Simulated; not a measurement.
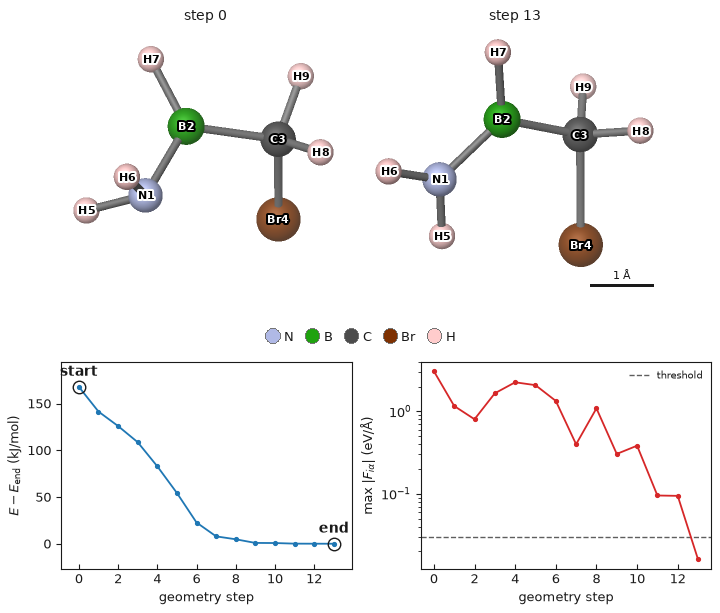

First and last geometry of a relaxation of CH₅BBrN (coarse preliminary run), with the history of the run. The picture is a ball-and-stick view, seen from a free direction.

The start comes from a force field.

Method: RKS PBE-D4/def2-SVP.

The input:
```yaml
crystal:
  periodic: [false, false, false]
  atoms:
    - {symbol: N, position_ang: [-0.686600, 1.244500, -0.253600]}
    - {symbol: B, position_ang: [0.417800, 0.311200, -0.111000]}
    - {symbol: C, position_ang: [0.129300, -1.146500, 0.436900]}
    - {symbol: Br, position_ang: [-0.933500, -2.103200, -0.753700]}
    - {symbol: H, position_ang: [-0.745000, 1.583100, -1.283300]}
    - {symbol: H, position_ang: [-0.501800, 2.147800, 0.304600]}
    - {symbol: H, position_ang: [1.547300, 0.655500, -0.379500]}
    - {symbol: H, position_ang: [-0.269800, -1.065500, 1.446800]}
    - {symbol: H, position_ang: [1.130700, -1.673000, 0.575700]}
basis:
  gaussian: {orbitals: def2-SVP}
hamiltonian: {xc: pbe, dispersion: d4}
relax: {f_tol: 0.03, max_steps: 200}
```

Run as
```bash
dft run in.yaml --threads 4 --pin off --events-out ev --progress --plain --max-ram 10444MiB
```

Question: Did the run converge, and what did it change?

Answer: It converged. Over 13 geometry steps the energy falls by 167.8 kJ/mol. Largest force component: 3.1 eV/Å at the start, 0.016 eV/Å at the end. The largest move after the best rigid fit is that of H7, 1.20 Å. By element the largest moves are H 1.20 Å, Br 0.58 Å, N 0.40 Å, B 0.37 Å, C 0.14 Å. Some distances before and after: C3–Br4 1.861 → 1.976 Å, N1–B2 1.453 → 1.390 Å, N1–H5 1.086 → 1.026 Å, N1–H6 1.078 → 1.019 Å. Bond angles that change, for instance: B2–N1–H6 110.9° → 124.1°, B2–N1–H5 109.5° → 120.9°, H5–N1–H6 103.8° → 115.0°. Among other motions, groups turn about B2–C3 by about 60°.

Cost: a run of the calculation behind this (9 atoms in its input) took 18 s of wall time on 4 threads of Arm Neoverse V1. The host was shared, so the time is rough. The program was a development build.
